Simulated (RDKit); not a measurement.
# Geometry relaxation, with input and output: C$_{2}$H$_{2}$Cl$_{2}$O

- system: C$_{2}$H$_{2}$Cl$_{2}$O
- method: UFF (RDKit 2026.09.1)

The geometry comes from this level: GFN2-xTB.

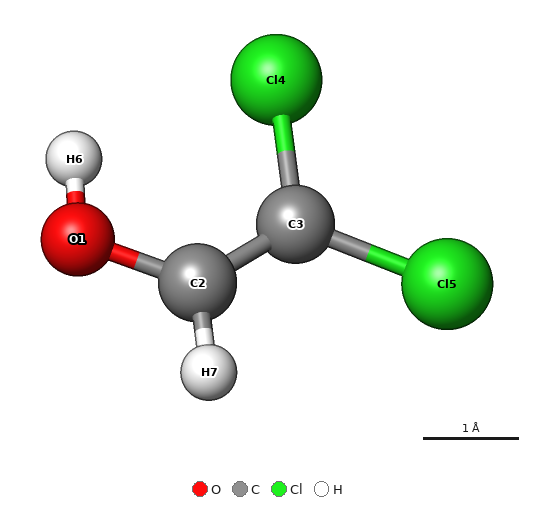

*The structure as given in the input (ball-and-stick view, seen at a tilt; atoms are numbered from 1 in the order of the input).*

Bond lengths as drawn: C–C 1.33 Å, C–Cl 1.72 to 1.74 Å, C–H 1.08 Å, C–O 1.34 Å and H–O 0.97 Å.

Results in brief:

| quantity | value |
| --- | --- |
| outcome | converged |
| total energy | 0.004431 hartree |
| hardware | 1 thread of Arm Neoverse V2, 24 GiB of memory available, shared host |
| peak memory | 0.074 GiB |

Input file (job.py):
```python
import json
import numpy as np
from rdkit import Chem
from rdkit.Chem import AllChem
from rdkit.Chem import rdDetermineBonds

mol = Chem.MolFromXYZFile("mol.xyz")
rdDetermineBonds.DetermineBonds(mol, charge=0)
print("perceived SMILES:", Chem.MolToSmiles(Chem.RemoveHs(mol)))
symbols = [a.GetSymbol() for a in mol.GetAtoms()]
start = mol.GetConformer().GetPositions().copy()

ff = AllChem.UFFGetMoleculeForceField(mol)
e0 = ff.CalcEnergy()
print(f"start   E = {e0:.5f} kcal/mol")
path, flag, n = [], 1, 0
while flag and n < 2000:
    flag = ff.Minimize(maxIts=50, forceTol=0.0001)
    n += 50
    path.append((n, ff.CalcEnergy(), mol.GetConformer().GetPositions().tolist()))
    print(f"{n:5d}   E = {path[-1][1]:.5f} kcal/mol")
print("converged" if flag == 0 else "iteration limit reached")
final = mol.GetConformer().GetPositions()
for a, p in zip(symbols, final):
    print(f"{a:<2} {p[0]:11.5f} {p[1]:11.5f} {p[2]:11.5f}")
print(f"energy gained {e0 - path[-1][1]:.4f} kcal/mol")
json.dump(dict(symbols=symbols, start=start.tolist(), start_energy=e0, energy=path[-1][1], final=final.tolist(), path=path, success=flag == 0), open("results.json", "w"))
```

File mol.xyz:
```
7

O     -0.640950    -0.467380     1.383870
C      0.307570    -0.425580     0.437870
C      0.232570     0.278990    -0.689240
Cl    -1.162230     1.252180    -1.051870
Cl     1.479200     0.298390    -1.869920
H     -1.386620     0.094260     1.120150
H      1.170450    -1.030860     0.669130
```

Launched with:
```bash
python job.py
```

Log:
```
perceived SMILES: OC=C(Cl)Cl
start   E = 13.25645 kcal/mol
   50   E = 2.78063 kcal/mol
converged
O     -0.66908    -0.44867     1.37839
C      0.33745    -0.42653     0.41202
C      0.24202     0.28837    -0.71243
Cl    -1.16479     1.27350    -1.08510
Cl     1.55816     0.25543    -1.87108
H     -1.53151     0.07383     1.28803
H      1.22773    -1.01593     0.59016
energy gained 10.4758 kcal/mol
```

Time and hardware: the RDKit run behind this (7 atoms in its input) took 0.16 s of wall time on one thread of Arm Neoverse V2. The machine was shared with other jobs, which can slow a run.
